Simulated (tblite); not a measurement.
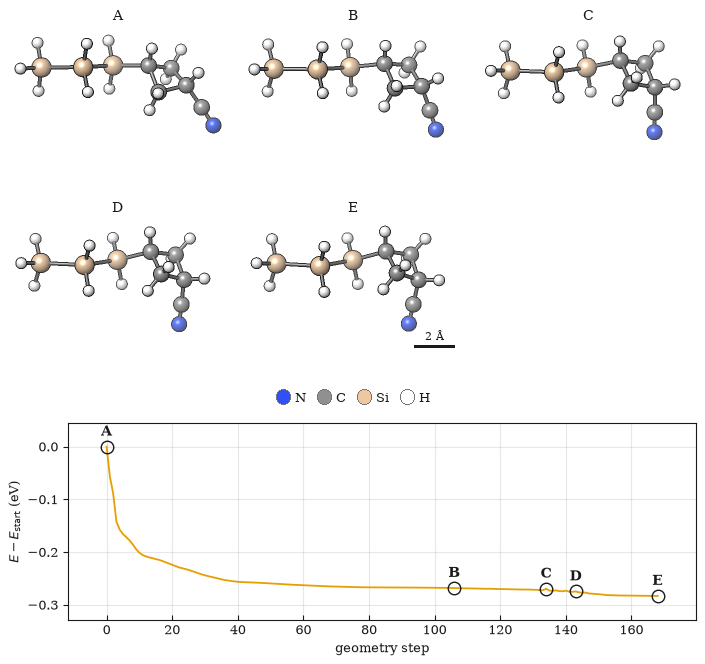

Frames of a relaxation of C5H13NSi3, marked on the history of the run. The picture is a ball-and-stick view, seen from a free direction.

These are results of GFN2-xTB geometry optimisation, gas phase (tblite 0.8.0), not measurements. 

Q: Describe the path.

A: The N atom moves most after the best rigid fit: 2.05 Å. By element the largest moves are N 2.05 Å, C 1.22 Å, H 1.21 Å, Si 0.43 Å. Near-neighbour distances that change, for instance: H–Si 1.506 → 1.474 Å, H–Si 1.489 → 1.464 Å, Si–Si 2.301 → 2.321 Å, C–C 1.561 → 1.543 Å. Among the angles between lasting bonds that change: Si–Si–Si 106.0° → 115.9°, H–Si–H 108.1° → 102.4°, Si–Si–H 109.6° → 114.3°. Among other motions, torsion angles change about C–C by about 40°, C–C by about 40°, C–C by about 40°. Over 168 geometry steps the energy falls by 0.283 eV. From step 0 to 106: the N atom moves most (0.71 Å), energy −0.268 eV. From step 106 to 134: the N atom moves most (0.84 Å), energy −0.001 eV. From step 134 to 143: the N atom moves most (0.26 Å), energy −0.005 eV. From step 143 to 168: the N atom moves most (0.26 Å), energy −0.009 eV.

```json
{"step": "0", "E − E(0), eV": "0.0000"}
{"step": "1", "E − E(0), eV": "-0.0566"}
{"step": "2", "E − E(0), eV": "-0.0889"}
{"step": "3", "E − E(0), eV": "-0.1424"}
{"step": "4", "E − E(0), eV": "-0.1574"}
{"step": "5", "E − E(0), eV": "-0.1659"}
{"step": "6", "E − E(0), eV": "-0.1715"}
{"step": "7", "E − E(0), eV": "-0.1778"}
{"step": "8", "E − E(0), eV": "-0.1856"}
{"step": "9", "E − E(0), eV": "-0.1944"}
{"step": "10", "E − E(0), eV": "-0.2013"}
{"step": "18", "E − E(0), eV": "-0.2193"}
{"step": "27", "E − E(0), eV": "-0.2382"}
{"step": "35", "E − E(0), eV": "-0.2516"}
{"step": "43", "E − E(0), eV": "-0.2572"}
{"step": "52", "E − E(0), eV": "-0.2600"}
{"step": "60", "E − E(0), eV": "-0.2627"}
{"step": "68", "E − E(0), eV": "-0.2650"}
{"step": "77", "E − E(0), eV": "-0.2666"}
{"step": "85", "E − E(0), eV": "-0.2670"}
{"step": "93", "E − E(0), eV": "-0.2672"}
{"step": "101", "E − E(0), eV": "-0.2676"}
{"step": "110", "E − E(0), eV": "-0.2685"}
{"step": "118", "E − E(0), eV": "-0.2697"}
{"step": "126", "E − E(0), eV": "-0.2708"}
{"step": "135", "E − E(0), eV": "-0.2729"}
{"step": "143", "E − E(0), eV": "-0.2746"}
{"step": "151", "E − E(0), eV": "-0.2803"}
{"step": "160", "E − E(0), eV": "-0.2826"}
{"step": "168", "E − E(0), eV": "-0.2831"}
```

The GFN2-xTB geometry optimisation behind this (22 atoms in its input) took 7.2 s of wall time on one thread of Intel Xeon at 2.5 GHz, with a peak memory of 0.18 GiB. The host was shared with other jobs.
